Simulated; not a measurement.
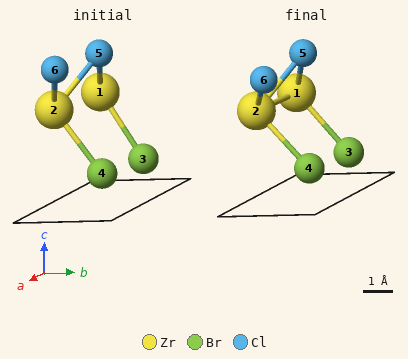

The structure of a free-standing layer of ZrBrCl (a generated structure, set up in P1) (coarse preliminary run) before (left) and after (right) a relaxation, at one scale.

The picture is a ball-and-stick view of the cell of the calculation, outlined in the plane, without the vacuum, seen slightly off an axis.

The calculation used DFT PBE, scalar-relativistic, plane waves, PAW.

The input:
```yaml
crystal:
  lattice:
    - [6.8349623437, 0.0085334228, 0.0]
    - [-1.7050459079, 2.9748691265, 0.0]
    - [0.0, 0.0, 31.1988487041]
  atoms:
    - { symbol: Zr, position: [0.0170709486, 0.0909423956, 0.2750489797] }
    - { symbol: Zr, position: [0.504961894, 0.0155180944, 0.2783773151] }
    - { symbol: Br, position: [0.1737122086, 0.6577462438, 0.204416192] }
    - { symbol: Br, position: [0.6707626945, 0.6394508174, 0.2116457179] }
    - { symbol: Cl, position: [0.3250477151, 0.3284178539, 0.3336041532] }
    - { symbol: Cl, position: [0.8084445392, 0.2679245951, 0.3385066779] }
  periodic: [true, true, false]
basis:
  ecutwfc: 420
kpoints:
  mp_grid: { grid: [8, 8, 1] }
hamiltonian:
  xc: pbe
scf:
  occupations: { method: gaussian, width: 0.2 }
  lower_state_search: "off"
output:
  forces: true
  stress: true
  eigenvalues: true
relax:
  adjacent_minimum: "off"
  f_tol: 0.025
  max_steps: 60
  cell: { stress_2d_tol: 0.08 }
```

Command:
```bash
dft run input.yaml --threads 1 --pin off --max-ram 2560MiB --backend cpu --events-out ev --progress --plain --runs-dir out
```

Question: Summarise the run.

Answer: The run was cut off at its time limit before the relaxation converged, so the last structure is only a point on the way. The atom that moves furthest relative to the cell and the layer's centre is Cl6 (0.39 Å at 32° to the normal (−c side)). By element the largest moves are Cl 0.39 Å, Zr 0.28 Å, Br 0.23 Å. In the plane the drawn cell goes a 6.835 → 6.824 Å (−0.2 %), b 3.429 → 3.416 Å (−0.4 %). Near-neighbour distances that change, for instance: Zr1–Cl6 3.150 → 2.622 Å, Zr1–Br3 3.128 → 2.720 Å, Zr1–Zr2 3.472 → 3.110 Å, Zr2–Br3 3.033 → 2.681 Å. Bond angles that change, for instance: Zr1–Br4–Zr2 70.9° → 84.8°, Zr1–Cl6–Zr2 77.1° → 88.8°, Zr1–Cl5–Zr2 83.2° → 72.9°. After 2 geometry steps the energy has fallen by 0.915 eV per cell of the calculation. Largest force component: 1.2 eV/Å at the start, 0.63 eV/Å at the end.

Time and hardware: the PBE cell relaxation behind this (6 atoms in its input) was stopped at its time limit after 4.6 min of wall time on one thread of Intel Xeon at 2.6 GHz (Ice Lake), with a peak memory of 1 GiB. The host was shared with other jobs. The program was a development build.
